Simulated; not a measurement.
# The 2H-WSe2 bilayer (2H stacking) under a gate

How does the 2H-WSe2 bilayer (2H stacking) take up charge from its gate?

Calculated with an electronic-structure code; plane-wave DFT, PBE-D3(BJ), built-in PAW.

## 1. The starting structure

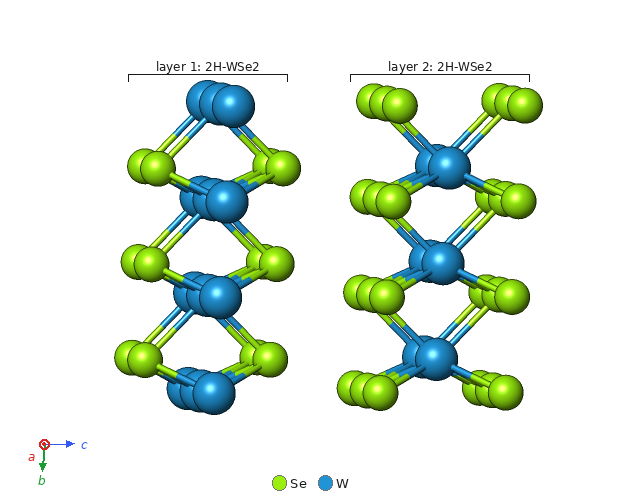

Start, viewed from the side, with the c axis across the page; selenium green, tungsten blue. 2×3×1 cells are drawn. Bonds to atoms that aren't drawn are left out. Some periodic images of atoms are drawn too.

The cell holds 6 atoms: 4 Se and 2 W. Its edges and angles: a = 3.320 Å, b = 3.320 Å, c = 52.181 Å, α = 90.0°, β = 90.0°, γ = 120.0°. Regions: layer 1: 2H-WSe2, 3 atoms (2 Se and 1 W); layer 2: 2H-WSe2, 3 atoms (2 Se and 1 W). Vacuum lies along c.

## 2. Relaxing the slab

The starting cell is a guess, so the in-plane lattice and the atoms are relaxed first, with the slab cut off from its images along the normal.

File input.yaml:

```yaml
crystal:
  lattice:
    - [3.32, 0.0, 0.0]
    - [-1.66, 2.8752043406, 0.0]
    - [0.0, 0.0, 52.180695867]
  atoms:
    - { symbol: Se, position: [0.3333333333, 0.6666666667, 0.3986148451] }
    - { symbol: W, position: [0.0, 0.0, 0.4344551867] }
    - { symbol: Se, position: [0.3333333333, 0.6666666667, 0.4702955284] }
    - { symbol: Se, position: [0.0, 0.0, 0.5297044716] }
    - { symbol: W, position: [0.3333333333, 0.6666666667, 0.5655448133] }
    - { symbol: Se, position: [0.0, 0.0, 0.6013851549] }
  periodic: [true, true, false]
kpoints:
  mp_grid: { grid: [12, 12, 1] }
hamiltonian:
  xc: pbe
  dispersion: d3bj
scf:
  occupations: { method: fermi_dirac, width: 0.05 }
  convergence: { dr2_threshold: 1.0e-09 }
relax:
  f_tol: 0.004
  max_steps: 90
  cell: {}
output:
  write_potential: true
  write_density: true
  volumetric_format: npy
```

On the command line:

```
dft run input.yaml --threads 4 --pin off --max-ram 16384MiB --backend cpu --events-out ev --progress --plain --runs-dir out
```

Numbers of over 12 decimals in the logs are rounded to 6 here.

What it wrote:

```text
Warning: relax.cell: scf.convergence.dr2_threshold = 1e-9 eV is looser than the 1.41654749569e-10 eV advised for a relaxation that steers and ends on the stress (1e-10 eV for each atom of the cell: 6, times the square of relax.cell.stress_2d_tol = 0.05 N/m over 20.6 Å (the atoms' height at the walk's start and 5 Å past either face), 2.429e-2 GPa, over a crystal's default 0.05). What an SCF threshold leaves in a stress goes as its square root, and in the free energy as the threshold itself, and one threshold admits the most on a small cell: [figures from the program's tests cut] Set scf.convergence.dr2_threshold to 1.41654749569e-10 eV or tighter. [rest of the remark cut]
Engine: dft, aarch64-unknown-linux-gnu
Pseudopotentials: kind: paw
Pseudopotential: Se, paw, valence charge 16, recommended cutoff 420 eV (normal), Se.paw
Pseudopotential: W, paw, valence charge 14, recommended cutoff 420 eV (normal), W.paw
Functional definition: PBE
  parameter kappa = 0.804
  parameter beta = 0.066725
  exchange = pbe_x(kappa = kappa, mu = beta*pi^2/3)
  correlation = pbe_c(beta = beta)
Crystal: 6 atoms, lattice volume = 498.100 Å³
Basis set: ecut = 420 eV, 9895 PW (Γ), exchange–correlation on 48×48×720 points (8 copies of the dense FFT grid, shifted against one another)
Bands: 56, of which v1, the nominal top of the filled ones, is band 46 counted from 1 (45 counted from 0)
Symmetry: 12 space group operations
Space group: P-3m1 (ITA 164), of the structure as read, at distance tolerance 7.9e-5 Å
k-points: 19 of 144
Non-local potential: Se, projectors of the file, l = 0: 2, l = 1: 2, l = 2: 3, l = 3: 1
Non-local potential: W, projectors of the file, l = 0: 3, l = 1: 2, l = 2: 2, l = 3: 1
PAW form: soft (Blöchl's): semilocal exchange-correlation on the pseudo side does not see the compensation charge
PAW one-centre angular grid: Se, 590 points (default); XC on 64 Gauss nodes
PAW one-centre angular grid: W, 590 points (default); XC on 64 Gauss nodes
Initial density: superposition of atomic densities (neutral atoms: chi_scale 0, normalization atom), corrected by the library's trained network
Initial wavefunctions: pseudopotential atomic-orbital guess
Functional: x = pbe(κ = 0.804, μ = 0.219515), c = pbe(β = 0.066725)
SCF iter   1: F=—  HF=-42650.464051 eV  |F-HF|=—  |Δ(HF+E_count)|=         —  Δρ=2.59e-3  dr2=7.00e-2  ethr=1.77e-3  ⟨swp⟩=14.4  Hψ=5806  notcnv=0
preconditioner: auto → Resta (q_TF=auto, 2.059 Å⁻¹)  ε∞=2.5  [insulator: Δε(μ)=0.835 eV  Ē_g=8.019 eV  σ=0.050 eV  W_gap=1.00  n_scr=34 (ndim 8)  ℏωp=10.0 eV  f_vac=0.727  D(μ)=0.00/eV (n_scr^D=0)  ε∞_Penn≈2.5  vacuum switching on, ρ_ref=4.7e-3 e/Å³]
SCF iter   2: F=—  HF=-42650.489262 eV  |F-HF|=—  |Δ(HF+E_count)|=   2.52e-2  Δρ=2.30e-3  dr2=2.41e-1  ethr=7.61e-5  ⟨swp⟩=3.1  Hψ=2582  notcnv=0  defer=40
SCF iter   3: F=—  HF=-42650.474270 eV  |F-HF|=—  |Δ(HF+E_count)|=   1.50e-2  Δρ=1.13e-3  dr2=9.35e-3  ethr=7.61e-5  ⟨swp⟩=2.9  Hψ=1648  notcnv=0  defer=40
SCF iter   4: F=—  HF=-42650.477850 eV  |F-HF|=—  |Δ(HF+E_count)|=   3.58e-3  Δρ=7.87e-4  dr2=1.34e-2  ethr=1.02e-5  ⟨swp⟩=3.1  Hψ=1743  notcnv=0  defer=40
SCF iter   5: F=—  HF=-42650.476703 eV  |F-HF|=—  |Δ(HF+E_count)|=   1.15e-3  Δρ=1.02e-4  dr2=7.64e-5  ethr=1.02e-5  ⟨swp⟩=2.8  Hψ=1501  notcnv=0  defer=40
SCF iter   6: F=—  HF=-42650.476747 eV  |F-HF|=—  |Δ(HF+E_count)|=   4.48e-5  Δρ=4.43e-5  dr2=2.29e-5  ethr=8.30e-8  ⟨swp⟩=4.0  Hψ=2182  notcnv=0  defer=40
SCF iter   7: F=—  HF=-42650.476752 eV  |F-HF|=—  |Δ(HF+E_count)|=   4.61e-6  Δρ=1.80e-5  dr2=2.86e-6  ethr=2.49e-8  ⟨swp⟩=2.5  Hψ=1615  notcnv=0  defer=40
SCF iter   8: F=—  HF=-42650.476631 eV  |F-HF|=—  |Δ(HF+E_count)|=   1.21e-4  Δρ=8.63e-6  dr2=1.21e-6  ethr=3.11e-9  ⟨swp⟩=3.5  Hψ=2006  notcnv=0  defer=40
SCF iter   9: F=—  HF=-42650.476632 eV  |F-HF|=—  |Δ(HF+E_count)|=   1.77e-7  Δρ=4.35e-6  dr2=2.52e-7  ethr=1.31e-9  ⟨swp⟩=2.5  Hψ=1426  notcnv=0  defer=40
SCF iter  10: F=—  HF=-42650.476631 eV  |F-HF|=—  |Δ(HF+E_count)|=   1.14e-8  Δρ=7.67e-7  dr2=7.80e-9  ethr=2.74e-10  ⟨swp⟩=3.3  Hψ=1921  notcnv=0  defer=40
SCF iter  11: F=—  HF=-42650.476631 eV  |F-HF|=—  |Δ(HF+E_count)|=   3.96e-9  Δρ=4.65e-7  dr2=6.27e-9  ethr=8.48e-12  ⟨swp⟩=3.4  Hψ=2272  notcnv=0  defer=40
SCF iter  12: F=—  HF=-42650.476631 eV  |F-HF|=—  |Δ(HF+E_count)|=  6.40e-10  Δρ=2.35e-7  dr2=3.98e-9  ethr=6.82e-12  ⟨swp⟩=2.7  Hψ=1435  notcnv=0  defer=40
SCF iter  13: F=-42650.476631 eV  HF=-42650.476631 eV  |F-HF|=6.40e-10  |Δ(HF+E_count)|=  7.86e-10  Δρ=1.05e-7  dr2=5.71e-10  ethr=1.09e-12  ⟨swp⟩=10.1  Hψ=7289  notcnv=0
SCF 1 converged in 13 iterations: F = -42650.476631 eV  dr2 = 5.71e-10
  greatest PAW one-centre occupation: 1.000 electrons in one spin orbital (limit 2), on the Se atom at site 3 (counted from 0), in its partial waves of l = 2
relax step   1: F+E_penalty+E_count = -42650.47663149 eV  Δ(F+E_penalty+E_count) = +0.000e0 eV  max|allowed force component| = 2.630e0 eV/Å  Δτ_max = 0.0000 Å  P = -13.428 N/m  Ω = 498.100 Å³  fix = [c, alpha, beta]  reactions: c -0.000 N/m  (13 SCF iters, accepted)
Crystal: 6 atoms, lattice volume = 489.911 Å³
Basis set: ecut = 420 eV, 9763 PW (Γ), exchange–correlation on 48×48×720 points (8 copies of the dense FFT grid, shifted against one another)
Initial density: handed on by an earlier stage of this run
Initial wavefunctions: those handed on with the density
iter 1 solved again at ethr=6.74e-4 eV; its pass at ethr=3.10e-3 eV (dr2=6.20e-1 eV) is discarded
SCF iter   1: F=—  HF=-42651.709661 eV  |F-HF|=—  |Δ(HF+E_count)|=         —  Δρ=7.93e-3  dr2=6.26e-1  ethr=6.74e-4  ⟨swp⟩=2.1  Hψ=6162  notcnv=0
preconditioner: auto → Resta (q_TF=auto, 2.065 Å⁻¹)  ε∞=2.3  [insulator: Δε(μ)=1.497 eV  Ē_g=8.758 eV  σ=0.050 eV  W_gap=1.00  n_scr=34 (ndim 8)  ℏωp=10.1 eV  f_vac=0.737  D(μ)=0.00/eV (n_scr^D=0)  ε∞_Penn≈2.3  vacuum switching on, ρ_ref=5.6e-3 e/Å³]
SCF iter   2: F=—  HF=-42651.679308 eV  |F-HF|=—  |Δ(HF+E_count)|=   3.04e-2  Δρ=5.59e-3  dr2=4.63e-1  ethr=6.74e-4  ⟨swp⟩=3.9  Hψ=1983  notcnv=0
SCF iter   3: F=—  HF=-42651.615416 eV  |F-HF|=—  |Δ(HF+E_count)|=   6.39e-2  Δρ=2.38e-3  dr2=2.41e-2  ethr=5.03e-4  ⟨swp⟩=3.0  Hψ=1799  notcnv=0  defer=50
SCF iter   4: F=—  HF=-42651.611674 eV  |F-HF|=—  |Δ(HF+E_count)|=   3.74e-3  Δρ=4.58e-4  dr2=1.07e-3  ethr=2.62e-5  ⟨swp⟩=3.5  Hψ=1799  notcnv=0  defer=51
SCF iter   5: F=—  HF=-42651.611909 eV  |F-HF|=—  |Δ(HF+E_count)|=   2.35e-4  Δρ=2.13e-4  dr2=1.86e-3  ethr=1.16e-6  ⟨swp⟩=4.2  Hψ=2162  notcnv=0  defer=51
[...]
SCF iter  10: F=—  HF=-42651.649996 eV  |F-HF|=—  |Δ(HF+E_count)|=   7.67e-8  Δρ=5.30e-7  dr2=1.75e-9  ethr=6.88e-11  ⟨swp⟩=3.1  Hψ=1824  notcnv=0  defer=34
SCF iter  11: F=-42651.649996 eV  HF=-42651.649996 eV  |F-HF|=6.98e-10  |Δ(HF+E_count)|=   9.91e-9  Δρ=1.52e-7  dr2=6.71e-10  ethr=1.09e-12  ⟨swp⟩=13.3  Hψ=7926  notcnv=0
SCF 3 converged in 11 iterations: F = -42651.649996 eV  dr2 = 6.71e-10
relax step   3: F+E_penalty+E_count = -42651.64999608 eV  Δ(F+E_penalty+E_count) = -3.838e-2 eV  max|allowed force component| = 3.750e-2 eV/Å  Δτ_max = 0.1947 Å  P = +0.580 N/m  Ω = 484.293 Å³  energy of the carried Pulay correction = +5.114e-4 eV  fix = [c, alpha, beta]  reactions: c +0.000 N/m  (11 SCF iters, accepted)
[...]
relax step   4: F+E_penalty+E_count = -42651.64942284 eV  Δ(F+E_penalty+E_count) = +5.732e-4 eV  max|allowed force component| = 3.070e-2 eV/Å  Δτ_max = 0.0866 Å  P = -0.232 N/m  Ω = 487.952 Å³  energy of the carried Pulay correction = +3.745e-4 eV  fix = [c, alpha, beta]  (10 SCF iters, rejected (line search))
[...]
relax step   5: F+E_penalty+E_count = -42651.65216733 eV  Δ(F+E_penalty+E_count) = -2.171e-3 eV  max|allowed force component| = 7.146e-3 eV/Å  Δτ_max = 0.0303 Å  P = +0.025 N/m  Ω = 486.695 Å³  energy of the carried Pulay correction = +4.214e-4 eV  fix = [c, alpha, beta]  reactions: c +0.000 N/m  (10 SCF iters, accepted)
[...]
relax step   6: F+E_penalty+E_count = -42651.65217520 eV  Δ(F+E_penalty+E_count) = -7.872e-6 eV  max|allowed force component| = 1.418e-2 eV/Å  Δτ_max = 0.0157 Å  P = +0.024 N/m  Ω = 486.845 Å³  energy of the carried Pulay correction = +4.158e-4 eV  fix = [c, alpha, beta]  reactions: c +0.000 N/m  (9 SCF iters, accepted)
[...]
relax step   7: F+E_penalty+E_count = -42651.65223989 eV  Δ(F+E_penalty+E_count) = -6.469e-5 eV  max|allowed force component| = 1.165e-3 eV/Å  Δτ_max = 0.0066 Å  P = -0.004 N/m  Ω = 486.842 Å³  energy of the carried Pulay correction = +4.159e-4 eV  fix = [c, alpha, beta]  reactions: c -0.000 N/m  (9 SCF iters, accepted)
Initial wavefunctions: pseudopotential atomic-orbital guess (no wavefunctions were taken with the density)
iter 1 solved again at ethr=4.10e-7 eV; its pass at ethr=3.10e-3 eV (dr2=3.77e-4 eV) is discarded
SCF iter   1: F=—  HF=-42651.651856 eV  |F-HF|=—  |Δ(HF+E_count)|=         —  Δρ=1.84e-5  dr2=2.34e-7  ethr=4.10e-7  ⟨swp⟩=7.1  Hψ=10868  notcnv=0
eigensolver tolerance schedule: the retry pair's looser diagonalisation over-reported the residual by 1610.58 of it (diagonalisation noise at 0.27 of the residual, at the tolerance the schedule requests for it); recorded, not acted on — ethr = c·dr2/N_el stays at c = 1.0e-1
preconditioner: auto → Resta (q_TF=auto, 2.067 Å⁻¹)  ε∞=2.3  [insulator: Δε(μ)=1.284 eV  Ē_g=8.864 eV  σ=0.050 eV  W_gap=1.00  n_scr=34 (ndim 8)  ℏωp=10.1 eV  f_vac=0.743  D(μ)=0.00/eV (n_scr^D=0)  ε∞_Penn≈2.3  vacuum switching on, ρ_ref=5.7e-3 e/Å³]
SCF iter   2: F=—  HF=-42651.651742 eV  |F-HF|=—  |Δ(HF+E_count)|=   1.14e-4  Δρ=9.52e-6  dr2=7.08e-8  ethr=2.54e-10  ⟨swp⟩=5.5  Hψ=3416  notcnv=0
SCF iter   3: F=—  HF=-42651.651742 eV  |F-HF|=—  |Δ(HF+E_count)|=   4.68e-8  Δρ=2.82e-6  dr2=3.60e-8  ethr=7.70e-11  ⟨swp⟩=2.9  Hψ=2230  notcnv=0
SCF iter   4: F=—  HF=-42651.651742 eV  |F-HF|=—  |Δ(HF+E_count)|=   1.83e-9  Δρ=1.17e-6  dr2=1.12e-8  ethr=3.91e-11  ⟨swp⟩=3.0  Hψ=1691  notcnv=0
SCF iter   5: F=-42651.651742 eV  HF=-42651.651742 eV  |F-HF|=4.66e-10  |Δ(HF+E_count)|=  9.02e-10  Δρ=3.59e-7  dr2=4.59e-10  ethr=1.09e-12  ⟨swp⟩=16.8  Hψ=9295  notcnv=0
SCF 8 converged in 5 iterations: F = -42651.651742 eV  dr2 = 4.59e-10
relax step   8: F+E_penalty+E_count = -42651.65174208 eV  Δ(F+E_penalty+E_count) = +4.978e-4 eV  max|allowed force component| = 1.097e-3 eV/Å  Δτ_max = 0.0000 Å  P = +0.002 N/m  Ω = 486.842 Å³  fix = [c, alpha, beta]  reactions: c +0.000 N/m  stress off target by 1.94e-3 N/m on what of the cell is left free  SCF on the basis re-selected at this cell (its energy is not comparable with the rows above)  (5 SCF iters)
basis re-selected at this cell: Δ(F+E_penalty+E_count) = +4.978e-4 eV, ΔP = +0.006 N/m vs the last step (what re-selecting the basis moved, of the pressure what is left beyond the Pulay correction that the steps carried, after the strain that the cell walked since its last selection, with what the two solves' SCF thresholds leave and, on support functions, any second-order correction that the steps lacked; it is no m [...]
WARN: The output density's exchange-correlation potential varies sharply where the density is thin. Do not read a vacuum level from v_tot or v_xc, or from such a field of the output density. On a cell that repeats whose density bears no net charge and no dipole along the vacuum's axis use v_es (v_loc + v_h of the components); under efield.dipole_correction with no amplitude use v_es + v_field, which holds any externa [...]
SCF converged after 5 iterations
Free energy (F): -42651.651742 eV
Harris-Foulkes:  -42651.651742 eV  (|F-HF|=4.66e-10)
Internal energy: -42651.651742 eV  (E = F + TS)
E sigma→0 (E₀):  -42651.651742 eV
Entropy (-TS):   -0.000000 eV (-0.000 meV/atom)
Fermi energy:    -4.312973 eV
--- Per-component energies (eV) ---
  E_band       = -3312.300720
  E_kinetic    = 1378.867382
  E_local      = -748330.933016  (includes V_loc(G=0)·N_el)
  E_nonlocal   = -2379.777619
  E_hartree    = 373134.414260
  E_xc         = -952.915538
  E_vxc        = -873.354507  (∫ρ·V_xc dr)
  E_paw        = -24771.117908  (= ΣΔE_a)
  E_vpaw       = 624.073974  (= ΣTr[D̂ρ^β])
  E_aug_tail   = -0.002502  (compensation charges beyond the density's cutoff)
  E_ewald      = 359272.233205
  E_disp       = -2.420007  (pairwise vdW)
  E_smearing   = -0.000000  (= −TS)
  E_closure    = -0.000000  (closes the sum)
  Σ components = -42651.651742   (vs F -42651.651742, Δ=0.00e0)
--- Forces (eV/Å), atoms counted from 1 ---
  atom   1  Se     0.00000000    -0.00000000     0.00085731
  atom   2  W      0.00000000     0.00000000    -0.00070617
  atom   3  Se     0.00000000    -0.00000000    -0.00109747
  atom   4  Se    -0.00000000     0.00000000     0.00109747
  atom   5  W      0.00000000    -0.00000000     0.00070617
  atom   6  Se     0.00000000     0.00000000    -0.00085731
  max |Σ_I F_I| component: 5.78e-19 eV/Å
--- 2D stress c σ (N/m, compression-positive) ---
        0.001936       0.000000       0.000000
       -0.000000       0.001936       0.000000
        0.000000       0.000000       0.000000
  P = ½ c Tr σ = 0.0019 N/m
--- Band table (eV; the first three rows and the last of 19) ---
  k-point 0: bands = [... 42 lower, -6.2115, -6.2115, -5.6604, -4.9221, -2.1113, -2.1113, -2.0598, -2.0598, ... 6 higher]
  k-point 1: bands = [... 42 lower, -6.2704, -6.1182, -5.6566, -5.0495, -2.3624, -2.3218, -2.3018, -2.2382, ... 6 higher]
  k-point 2: bands = [... 42 lower, -6.5344, -6.2160, -5.7468, -5.4809, -3.0458, -2.7649, -2.5317, -2.4556, ... 6 higher]
  k-point 18: bands = [... 42 lower, -7.4337, -7.4337, -5.1503, -5.0015, -3.3765, -3.3765, -2.6557, -1.9830, ... 6 higher]
  the weakly bound empty levels are not read free of the cell's end (no_gap_told)
--- Relaxed structure (7 steps of the walk, 6 accepted, 1 SCFs on fresh bases) ---
  F+E_penalty+E_count = -42651.65174208 eV   max|allowed force component| = 1.097e-3 eV/Å   (the final SCF, on the basis selected at the relaxed cell)
  cell:  # Å, volume = 486.8422 Å³
    - [3.282267, 0.0, 0.0]
    - [-1.641133, 2.842526, 0.0]
    - [0.0, 0.0, 52.180695867]
  atoms:
    - { symbol: Se, position: [0.333333, 0.666667, 0.406364] }
    - { symbol: W, position: [9.251858539620017e-18, -5.088522196306341e-17, 0.438657] }
    - { symbol: Se, position: [0.333333, 0.666667, 0.470937] }
    - { symbol: Se, position: [9.251858539620017e-18, -5.088522196306341e-17, 0.529063] }
    - { symbol: W, position: [0.333333, 0.666667, 0.561343] }
    - { symbol: Se, position: [9.251858539620017e-18, -5.088522196306341e-17, 0.593636] }
```

The job ended after 73 s (4 threads of Arm Neoverse V1, shared host; peak memory 1.2 GiB; 4.7 min of CPU time).

Relaxation path:

```csv
step,energy less that of the first step (eV),largest force component (eV/Å),volume (Å³)
1,0.0000,2.6304,498.10
2,-1.1350,0.1297,489.91
3,-1.1734,0.0375,484.29
4,-1.1728,0.0307,487.95
5,-1.1755,0.0071,486.70
6,-1.1755,0.0142,486.85
7,-1.1756,0.0012,486.84
8*,-1.1751,0.0011,486.84
```

Relaxation steps marked * repeat the geometry before them on a plane-wave basis chosen anew for their cell, so energy and pressure can jump there. Relaxation step 4 was tried and not accepted.

Forces are held to the 12 operations that the run works with; a distortion that breaks them can't arise in this run.

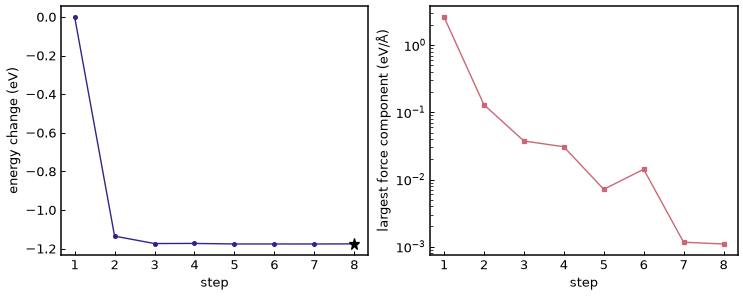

Energy and largest force along the relaxation. Stars mark steps on a basis chosen anew.

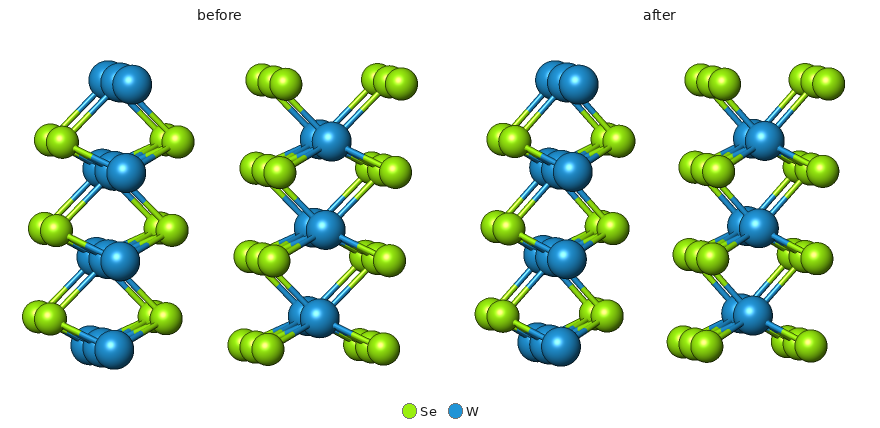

Before and after, at one scale. Bonds to atoms that aren't drawn are left out.

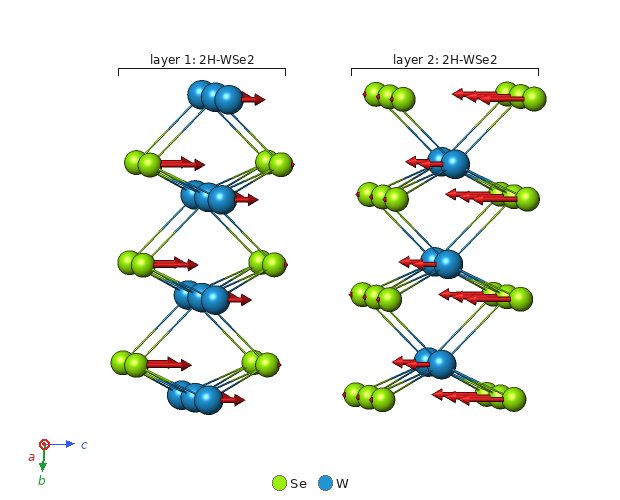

Displacements in the relaxation, exaggerated, measured against the changing cell; the longest in the cell stands for 0.40 Å. Bonds to atoms that aren't drawn are left out. 2×3×1 cells are drawn. Some periodic images of atoms are drawn too.

```csv
cell as run,before,after,change
a (Å),3.320,3.282,-1.1 %
b (Å),3.320,3.282,-1.1 %
```

The atoms that moved most (Å, along periodic axes as changes of fractional coordinates times the final cell, across vacuum about the mean position):

```csv
atom,dx,dy,dz,length
Se1,0.000,0.000,0.404,0.404
Se6,0.000,0.000,-0.404,0.404
W5,0.000,0.000,-0.219,0.219
W2,0.000,0.000,0.219,0.219
Se3,0.000,0.000,0.033,0.033
Se4,0.000,0.000,-0.033,0.033
```

The relaxed structure:

```xyz
6
Lattice="3.2823 0.0000 0.0000 -1.6411 2.8425 0.0000 0.0000 0.0000 52.1807" Properties=species:S:1:pos:R:3
Se    0.0000    1.8950   21.2043
W     0.0000    0.0000   22.8894
Se    0.0000    1.8950   24.5738
Se    0.0000    0.0000   27.6069
W     0.0000    1.8950   29.2913
Se    0.0000    0.0000   30.9764
```

The lattice constant a goes from 3.320 to 3.282 Å.

(Continued in part 2 of 3.)

[Logs are printed without paths, hosts, clocks, repeated set-up lines and the standing remarks that a program may print on its own settings, such as how far it seeks lower states.]

[Hosts, paths, dates, database ids (printed as entryN), source tags and the programs' standing remarks are cut or masked in the printed files.]

[Maps of the electrostatic potential energy from the program leave out the sawtooth potential of an applied field or a dipole correction, so their vacuum need not be flat; planar profiles and work functions include it.]
